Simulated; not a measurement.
System: the neutral radon atom, configuration [Xe] 4f14 5d10 6s2 6p6. Method: Dirac Kohn-Sham, Slater X-alpha with alpha = 0.575, spin-unpolarised, spherical densities, finite nucleus; computed with the in-house radial solver.

Wanted: the radial probability densities P² (large components) of 5p1/2, 5d5/2 and 6p3/2.

5p1/2: outer maximum at 0.751 bohr, ⟨r⟩ = 0.814 bohr, 3 nodes, eigenvalue −147.3 eV; 5d5/2: outer maximum at 0.955 bohr, ⟨r⟩ = 1.10 bohr, 2 nodes, eigenvalue −40.7 eV; 6p3/2: outer maximum at 2.18 bohr, ⟨r⟩ = 2.70 bohr, 4 nodes, eigenvalue −5.02 eV.

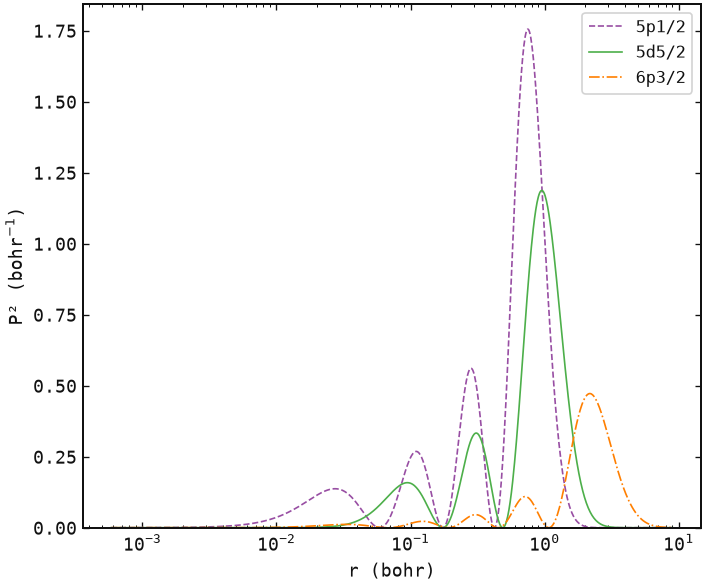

The run behind this took 0.15 s of wall time on one thread (processor not recorded).
